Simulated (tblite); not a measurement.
## Molecular dynamics of C2H7F3GeO2

C2H7F3GeO2, computed with GFN2-xTB Langevin dynamics, gas phase (tblite 0.8.0).

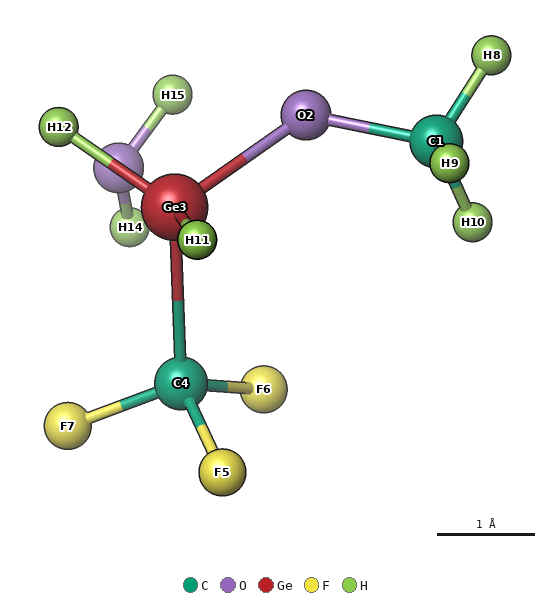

Figure 1. The structure as given in the input (ball-and-stick view, seen at a tilt; atoms are numbered from 1 in the order of the input). Sticks mark near contacts.

The input
```
{"job": {"kind": "md", "xc": "GFN2-xTB", "basis": "xTB", "temperature": 300.0, "steps": 2000}, "charge": 0, "multiplicity": 1, "parts": [{"atoms": "0-11", "charge": 0, "multiplicity": 1}, {"atoms": "12-14", "charge": 0, "multiplicity": 1}]}
C     -1.777263     1.519478     0.329644
O     -0.441898     1.759190    -0.076343
Ge     0.630574     0.540923    -0.749264
C      1.075828    -0.823361     0.694176
F      0.384749    -1.961277     0.482362
F      0.741221    -0.418241     1.937604
F      2.369432    -1.172520     0.755959
H     -2.255398     2.493527     0.441665
H     -2.328845     0.935626    -0.411007
H     -1.808778     0.993904     1.286811
H     -0.172859    -0.286424    -1.743968
H      1.761116     1.288268    -1.356309
O      2.206567     1.805138     0.994124
H      2.454163     1.512782     1.874822
H      1.717667     2.626645     1.089431
```

The first line tells a small driver script what to run in tblite; the rest is the geometry in Å.

Machine: 1 CPU thread, shared host.

Launched with:
```bash
OMP_NUM_THREADS=1 python <driver script> task.json out
```

What the program printed
```
t/fs     T/K      E/eV
    0.0   322.0   -874.09356
   75.0   201.3   -873.65576
  150.0   292.5   -873.65768
  225.0   203.7   -873.56815
  300.0   328.8   -873.59456
  375.0   441.1   -873.62280
  450.0   365.2   -873.58488
  525.0   212.1   -873.58959
  600.0   215.4   -873.70543
  675.0   270.8   -873.75759
  750.0   313.9   -873.80200
  825.0   296.9   -873.73092
  900.0   245.3   -873.58846
  975.0   249.3   -873.35414
```

Trajectory as extended XYZ (Å, eV, eV/Å), 14 frames, from step=0 to step=1950
```
15
Properties=species:S:1:pos:R:3:forces:R:3 step=0 time_fs=0.0 energy=-874.09356 temperature=322.0
C    -2.0810    0.7986   -0.0403    0.0000  -0.0010  -0.0010
O    -0.7456    1.0383   -0.4463    0.0010  -0.0010  -0.0010
Ge    0.3268   -0.1800   -1.1192    0.0000   0.0000   0.0010
C     0.7721   -1.5443    0.3242    0.0030  -0.0020   0.0060
F     0.0810   -2.6822    0.1124    0.0020   0.0030   0.0020
F     0.4375   -1.1392    1.5676    0.0030  -0.0040  -0.0090
F     2.0657   -1.8934    0.3860   -0.0080   0.0030   0.0000
H    -2.5592    1.7726    0.0717   -0.0010   0.0020   0.0010
H    -2.6326    0.2147   -0.7810    0.0000   0.0000  -0.0010
H    -2.1125    0.2730    0.9168    0.0000  -0.0010   0.0010
H    -0.4766   -1.0073   -2.1139    0.0000   0.0000   0.0010
H     1.4574    0.5674   -1.7263    0.0000   0.0000   0.0000
O     1.9028    1.0842    0.6241   -0.0020   0.0060   0.0080
H     2.1504    0.7919    1.5048   -0.0020   0.0020  -0.0060
H     1.4139    1.9057    0.7195    0.0040  -0.0080  -0.0020
15
Properties=species:S:1:pos:R:3:forces:R:3 step=150 time_fs=75.0 energy=-873.65576 temperature=201.3
C    -1.9966    0.8555    0.1324   -0.9620  -0.2220  -0.3060
O    -0.8253    1.1227   -0.5393    1.5350  -0.4400  -0.8880
Ge    0.2373   -0.1568   -1.1074    0.5090   0.4720   0.2880
C     0.7441   -1.4892    0.3273    1.9250   0.8090   1.2350
F     0.1248   -2.5909   -0.0084   -0.5910  -1.0540   0.1920
F     0.4043   -1.1545    1.6149   -0.0290  -0.4150  -0.9160
F     2.0987   -1.8367    0.4289   -1.3690   0.4350  -0.2530
H    -2.5513    1.7712   -0.0708   -0.9090  -0.4180   0.1620
H    -2.4827   -0.1164   -0.1643    0.0530   1.0350  -0.0510
H    -1.7918    0.7857    1.1719    0.0320  -0.0770   1.1890
H    -0.5689   -1.1427   -1.9165   -0.0350   0.1250  -0.3270
H     1.3482    0.6757   -1.6647   -0.0850  -0.2190  -0.1150
O     1.8008    1.1398    0.8884   -0.1510  -0.2550  -0.7800
H     1.9959    1.2883    1.8048    0.0590   0.0860   0.4090
H     1.7885    1.9778    0.4224    0.0180   0.1390   0.1590
15
Properties=species:S:1:pos:R:3:forces:R:3 step=300 time_fs=150.0 energy=-873.65768 temperature=292.5
C    -1.9932    0.8671    0.2765    0.3620  -1.4850   0.6870
O    -0.7515    1.1623   -0.3918   -0.8120   0.2370   0.8370
Ge    0.3407   -0.0189   -1.0624   -0.1010  -0.3880   0.6400
C     0.6002   -1.5042    0.4263    0.2120   0.1960   0.8020
F    -0.1046   -2.6524    0.4193    0.0980   0.4420  -0.4950
F     0.4099   -1.0429    1.7306    0.2160  -0.1530  -0.9920
F     1.9070   -1.8679    0.3678   -0.2940  -0.0110   0.1640
H    -2.4603    1.7118    0.7363    0.1270   1.1410  -0.3060
H    -2.6973    0.4242   -0.4339    0.0630  -0.0730   0.1590
H    -1.9011    0.1819    1.1974    0.3450   0.3590  -1.4400
H    -0.4452   -0.7720   -2.1096    0.0080  -0.1320  -0.2580
H     1.5987    0.7063   -1.4872   -0.4780  -0.2840  -0.1170
O     1.8885    0.9491    0.7312    0.3900   0.0930   0.5140
H     2.0659    0.4540    1.5321   -0.0060  -0.4320   0.0690
H     1.9922    1.8483    1.0341   -0.1290   0.4910  -0.2630
15
Properties=species:S:1:pos:R:3:forces:R:3 step=450 time_fs=225.0 energy=-873.56815 temperature=203.7
C    -2.0118    0.6853    0.1341   -0.6440   1.1190   0.3360
O    -0.7468    1.2078   -0.2734   -0.3930  -0.6660  -0.2450
Ge    0.2868   -0.0115   -0.9839    0.5670   0.8610  -1.2470
C     0.6695   -1.3469    0.3757   -2.2980  -0.0710   0.8390
F    -0.3333   -2.3283    0.1412    0.7050   0.8370   0.7190
F     0.5123   -0.8974    1.6613   -0.1950  -0.5920  -0.4730
F     1.7652   -1.9785    0.3180    2.1490  -1.1850   0.0550
H    -2.7037    1.5747    0.0856    0.5230  -0.8830   0.6690
H    -2.4658   -0.0628   -0.5066    0.2580  -0.1680  -0.5390
H    -1.9094    0.1914    1.1120   -0.3080   0.6180  -0.0040
H    -0.4856   -0.9214   -1.8920   -0.3060   0.0780  -0.2930
H     1.3402    0.7172   -1.7722    0.0570  -0.0470   0.3380
O     2.1567    1.1281    0.8274   -0.5140   0.0470   0.1140
H     1.9076    0.9128    1.7338    0.2820  -0.1760  -0.0530
H     1.6241    1.9086    0.6511    0.1170   0.2300  -0.2150
15
Properties=species:S:1:pos:R:3:forces:R:3 step=600 time_fs=300.0 energy=-873.59456 temperature=328.8
C    -2.3382    0.7040    0.1428   -0.5350   1.1130  -0.4580
O    -1.0428    1.2024   -0.1911   -0.4400  -0.3130   0.3870
Ge    0.1952    0.2722   -0.9975    0.6260   0.4620   0.8780
C     0.5426   -1.3499    0.3993   -0.9950  -0.3170   0.7640
F    -0.5324   -2.2633    0.3178    0.9880   1.4570   0.1490
F     0.5267   -0.8247    1.7002   -0.1240  -0.7240  -1.5690
F     1.6054   -2.1453    0.3321    0.0780   0.5040  -0.0960
H    -2.9106    1.5443    0.6039    0.3470  -0.3130  -0.5450
H    -2.8496    0.3605   -0.7789    0.0950   0.1190   0.5510
H    -2.3531   -0.0656    0.8887    0.3810  -0.6410   0.2070
H    -0.4164   -0.3016   -2.2059   -0.3270  -0.6470  -0.5390
H     1.0983    1.4527   -1.3463   -0.1490  -0.6390   0.0100
O     1.9716    1.4030    0.7039    0.1950  -0.4260  -0.8690
H     2.7313    1.1991    1.2274    0.5820  -0.2030   0.4920
H     1.3788    1.9039    1.2320   -0.7220   0.5680   0.6380
15
Properties=species:S:1:pos:R:3:forces:R:3 step=750 time_fs=375.0 energy=-873.62280 temperature=441.1
C    -2.5715    0.9069    0.0754    0.0700  -1.0640   0.5480
O    -1.1970    1.1262   -0.1432   -0.3480   0.9640  -0.5990
Ge   -0.0874    0.2302   -1.0548    0.5660  -1.5080   0.9690
C     0.3738   -1.2353    0.3274    1.3260   0.5460  -0.1060
F    -0.6518   -2.0638    0.2075   -0.8420  -0.8910  -0.0010
F     0.4666   -0.9375    1.6297   -0.2960   0.3220   0.1690
F     1.4961   -1.9760    0.1053   -0.2280   0.0890  -0.3280
H    -3.1390    1.8116    0.0129   -0.0810   0.7530   0.0440
H    -3.0466    0.1867   -0.6011    0.2970  -0.0230  -0.0340
H    -2.5932    0.4960    1.0850   -0.6310   0.0070   0.1370
H    -0.5965   -0.7401   -2.0743   -0.4190   0.0660  -0.3000
H     0.9729    1.0647   -1.5322    0.7480   0.8210  -0.2210
O     1.7010    1.4341    1.0294    0.9710  -0.1160  -0.6240
H     2.6426    1.6752    1.1613   -0.9980  -0.1830   0.0000
H     1.1570    1.9023    1.6501   -0.1360   0.2150   0.3470
15
Properties=species:S:1:pos:R:3:forces:R:3 step=900 time_fs=450.0 energy=-873.58488 temperature=365.2
C    -2.5687    1.2945    0.1030   -0.1360   0.9900  -1.2850
O    -1.2211    1.3000   -0.3119   -0.3550  -0.0260   0.3900
Ge   -0.1706    0.2257   -1.0688    1.3080  -0.0280  -0.9320
C     0.2450   -1.3086    0.2149    1.9990  -0.5280   0.5070
F    -0.5980   -2.3130    0.0773   -0.6010  -0.1480   0.0840
F     0.2308   -0.9195    1.5237   -0.1880  -0.5600  -0.6820
F     1.5107   -1.9465    0.0522   -1.3840   1.1330   0.1490
H    -2.6500    2.2760    0.5310   -0.4610   0.3180   0.8730
H    -3.2299    1.3344   -0.7704   -0.0200  -0.3010  -0.1400
H    -2.9049    0.4966    0.7296    0.2290  -0.4240   0.5500
H    -0.7869   -0.5076   -2.2954    0.0560   0.1110   0.3200
H     0.9708    1.1970   -1.5027   -0.5870  -0.6790   0.3010
O     1.2424    1.3309    0.9921   -1.5460   0.9240   1.4890
H     1.9686    1.0495    1.5293    0.8450  -0.3900   0.0240
H     0.5980    1.6169    1.7187    0.8410  -0.3930  -1.6480
15
Properties=species:S:1:pos:R:3:forces:R:3 step=1050 time_fs=525.0 energy=-873.58959 temperature=212.1
C    -2.3448    1.3027    0.1062   -0.8650  -0.5070  -0.0370
O    -0.9998    1.5059   -0.2351   -0.0070   0.2950   0.0060
Ge   -0.1557    0.2871   -1.1335    1.1160  -0.7980  -0.4040
C     0.2792   -1.3286    0.1799   -0.9890  -0.0540  -0.5510
F    -0.5274   -2.3896   -0.2121    0.3660   0.7420   0.5200
F     0.0132   -1.0690    1.4825   -0.0500  -0.1580  -0.5320
F     1.5134   -1.7947    0.1192    0.3140   0.0800  -0.0250
H    -2.4833    1.7050    1.1507   -0.3780   0.0430  -1.3750
H    -3.0035    1.6307   -0.7519    0.3790   0.5200   1.3130
H    -2.5689    0.2301    0.1411   -0.0080  -0.1510   0.3740
H    -1.0525   -0.2866   -2.3030    0.2920   0.1580   0.6190
H     1.1206    0.9523   -1.6113   -0.2910  -0.1260   0.0610
O     1.4930    1.6524    0.7758   -0.9290   0.4760  -1.1980
H     1.5231    1.4382    1.6862    0.2330  -0.3540   1.1750
H     0.6116    2.0725    0.6515    0.8160  -0.1660   0.0540
15
Properties=species:S:1:pos:R:3:forces:R:3 step=1200 time_fs=600.0 energy=-873.70543 temperature=215.4
C    -2.4811    1.2916    0.1796    0.4210  -1.2210   1.3750
O    -1.1616    1.3492   -0.3319   -0.2520  -0.0870  -0.0390
Ge   -0.1480    0.1782   -1.0939   -0.6560  -1.0570  -0.2230
C     0.3498   -1.3724    0.1772   -1.2230   1.2390   0.9680
F    -0.5739   -2.3283    0.0536   -0.2630  -0.4750  -0.3560
F     0.1995   -0.9945    1.5097    0.4820  -0.0180  -0.6300
F     1.5223   -1.9235    0.0490    0.9160  -0.3610   0.0000
H    -2.4399    1.9132    1.0565   -0.0500   0.0940   0.8870
H    -3.1674    1.7950   -0.4359   -0.8630   0.1910  -1.3490
H    -2.8732    0.2621    0.4949    0.6780   1.2130  -0.6540
H    -0.9955   -0.6297   -2.1399    0.2660   0.2510   0.3050
H     0.9113    0.9637   -1.6828    0.5620   0.3810  -0.3570
O     1.5351    1.5558    0.5505   -0.8540   1.6660  -1.7300
H     1.6633    1.2012    1.3944    0.1910  -0.5560   1.7560
H     1.0652    2.4292    0.6215    0.6440  -1.2610   0.0470
15
Properties=species:S:1:pos:R:3:forces:R:3 step=1350 time_fs=675.0 energy=-873.75759 temperature=270.8
C    -2.3898    1.1532    0.0113   -0.1120  -1.0840  -0.8080
O    -1.0061    1.3606   -0.2086    0.1430  -0.1890   0.5700
Ge   -0.1137    0.1098   -1.0872    0.0780   0.2520  -0.0870
C     0.2457   -1.3795    0.2536    1.1810  -0.3610  -0.2510
F    -0.7296   -2.2831    0.1548   -0.1440  -0.3770  -0.1350
F     0.1328   -0.8645    1.4741    0.2640  -0.1340   0.5060
F     1.4513   -2.0989    0.2091   -1.4530   0.9540   0.0830
H    -2.7994    1.6891    0.8480    0.2560   0.6120   0.2110
H    -2.8262    1.4391   -0.9403   -0.8440   0.1340   0.1330
H    -2.6388    0.0847    0.1981    0.1780   0.3990  -0.1270
H    -1.1470   -0.5220   -2.0436    0.2930   0.0530   0.1000
H     1.0003    0.8871   -1.6945    0.0640  -0.1910  -0.1330
O     1.5810    1.2666    0.6288    0.0870   0.9880   0.0840
H     1.5366    1.2186    1.5937   -0.0190  -0.1000  -0.3310
H     1.5055    2.2221    0.4075    0.0270  -0.9560   0.1870
15
Properties=species:S:1:pos:R:3:forces:R:3 step=1500 time_fs=750.0 energy=-873.80200 temperature=313.9
C    -2.1934    1.1882    0.0899    0.1800   0.5440   0.8240
O    -0.8376    1.4724   -0.1879    0.4190  -0.5220  -0.6150
Ge    0.0733    0.1741   -1.0247    0.1600   0.5240   0.0700
C     0.2545   -1.2743    0.3534   -0.4710  -0.3520  -0.9450
F    -0.7835   -2.1476    0.2014   -0.0980  -0.0280  -0.3660
F     0.1943   -0.9545    1.6126    0.1290   0.7850   1.5510
F     1.3501   -1.9885    0.1841    0.8770  -0.6320  -0.0930
H    -2.5622    2.1576    0.4084   -0.6590   0.2030  -0.4000
H    -2.7433    0.7212   -0.7259    0.0050   0.2740  -0.0670
H    -2.2876    0.5733    0.9802    0.0700  -0.5140   0.1030
H    -0.9462   -0.5001   -1.8967   -0.1590  -0.0460  -0.3790
H     1.2731    0.7140   -1.8005   -0.3880  -0.2010   0.2640
O     1.9303    1.1570    0.5697   -0.8540  -0.7690   0.7970
H     1.4816    1.4441    1.3889    0.4600  -0.0250  -0.6580
H     2.4112    1.8641    0.1746    0.3280   0.7590  -0.0860
15
Properties=species:S:1:pos:R:3:forces:R:3 step=1650 time_fs=825.0 energy=-873.73092 temperature=296.9
C    -2.1671    1.2784    0.2498    0.9410   0.4980   1.1110
O    -0.9927    1.4071   -0.5911   -0.5310  -0.4720   0.7780
Ge    0.1573    0.1699   -1.1231   -0.1310   0.3980   0.1540
C     0.5328   -1.3140    0.2292   -1.0660   1.2070   1.2700
F    -0.4023   -2.2397    0.0280   -0.3030  -0.5260  -0.1530
F     0.2969   -0.9073    1.5644    0.3750  -0.3300  -1.1500
F     1.6934   -1.9041    0.2150    0.7310  -0.2810   0.0370
H    -2.9898    1.7969   -0.2539    0.1970  -0.1760   0.2220
H    -2.4207    0.2436    0.4893   -0.0650   0.0350  -0.3960
H    -1.9685    1.7490    1.2952   -0.1840  -0.3480  -1.6980
H    -0.4134   -0.6057   -2.2704   -0.3520  -0.3150  -0.1270
H     1.2101    1.0213   -1.6840    0.4410   0.2740   0.0440
O     1.9370    1.0848    0.7722   -0.0630  -0.3790  -0.2390
H     1.9511    0.7852    1.6731   -0.0370  -0.6280   0.4870
H     2.0111    2.0178    0.8803    0.0450   1.0430  -0.3400
15
Properties=species:S:1:pos:R:3:forces:R:3 step=1800 time_fs=900.0 energy=-873.58846 temperature=245.3
C    -2.0135    1.4629    0.5164   -0.1510  -2.6760  -1.0830
O    -1.1994    1.2972   -0.6721   -0.3170   0.3560   0.5060
Ge    0.1147    0.3080   -1.1870    1.2010   1.8720  -0.0380
C     0.5953   -1.1387    0.1052   -0.1690  -1.5020  -0.7020
F    -0.0371   -2.3234   -0.2510    0.5370   0.7290  -0.0480
F     0.1726   -0.9273    1.3271   -0.1150   0.3670   1.1140
F     1.9125   -1.4365    0.1833   -0.2920   0.0990  -0.0070
H    -2.9001    0.7969    0.3094    0.5560   0.4670   0.6260
H    -1.4825    1.1034    1.4110   -0.3000   0.4120  -0.2710
H    -2.3931    2.4448    0.5754    0.1400   1.1330   0.1000
H    -0.2105   -0.2901   -2.4842   -0.4990  -0.4650  -0.5210
H     1.2888    1.3456   -1.4826   -0.6050  -0.7390   0.1990
O     1.6986    1.4485    0.8908   -0.8750   0.4780  -0.4150
H     2.4046    0.8507    0.7007    0.6780  -0.3990   0.2610
H     1.5204    1.5209    1.8246    0.2120  -0.1330   0.2790
15
Properties=species:S:1:pos:R:3:forces:R:3 step=1950 time_fs=975.0 energy=-873.35414 temperature=249.3
C    -1.5568    1.8167    0.5037   -1.6900   0.3670   0.5300
O    -1.3796    1.3623   -0.7778    1.1900  -1.3630  -1.8100
Ge    0.0359    0.4007   -1.2795   -0.4810  -0.5960  -0.9110
C     0.5356   -1.1259    0.0503    0.0810  -0.2480  -1.4680
F     0.2480   -2.4255   -0.2872    0.3450   0.9590   0.1160
F     0.0913   -0.9560    1.2679   -0.6230  -0.0190   1.2370
F     1.8793   -1.0011    0.1424    0.1360  -0.7320  -0.1150
H    -1.5044    0.9440    1.2168   -0.2260   1.2310  -0.2110
H    -0.8235    2.6070    0.6947   -0.2940  -0.1330   0.5520
H    -2.6237    2.2394    0.3782    1.3580  -0.3380   1.1440
H    -0.4371   -0.1495   -2.7009    0.1740   0.2740   0.9450
H     1.3459    1.0973   -1.3981    0.1840   0.3120   0.0300
O     1.6199    1.3033    1.2036    0.6620   1.3330  -2.4980
H     2.4673    0.9606    1.4068    1.4860  -0.2790  -0.2440
H     1.1532    1.0317    1.9261   -2.3010  -0.7680   2.7020
```

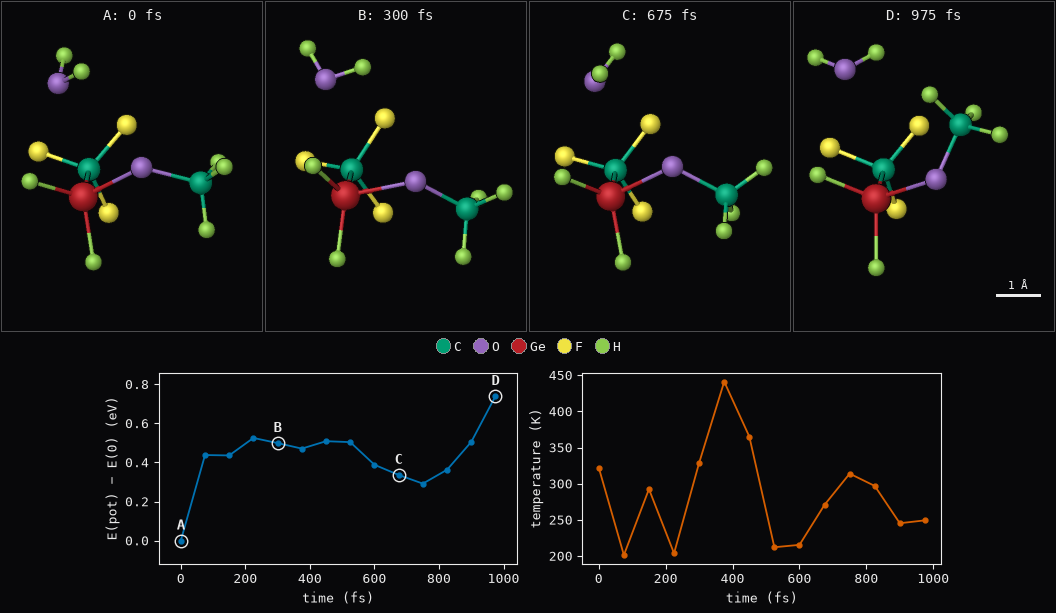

Figure 2. Frames of the molecular dynamics (ball-and-stick, seen at a tilt) above the curves, on which the letters mark them. The trajectory kept here has 14 frames over 975 fs. The temperature starts at 322 K, ranges from 201 to 441 K and averages 258 K over the second half. The potential energy ends 0.739 eV above its first value. After an unweighted best fit of the last frame on the first, the root-mean-square displacement is 1.09 Å, and H9 has moved furthest (2.36 Å).

Summary

| quantity | value |
| --- | --- |
| outcome | finished |
| mean temperature over the second half | 258 K |
| trajectory | 14 frames kept, 975 fs |
| wall time | 11 s |
| peak memory | 0.27 GiB |

Hardware used: one thread of Intel Xeon 6975P-C. The machine was shared with other jobs.
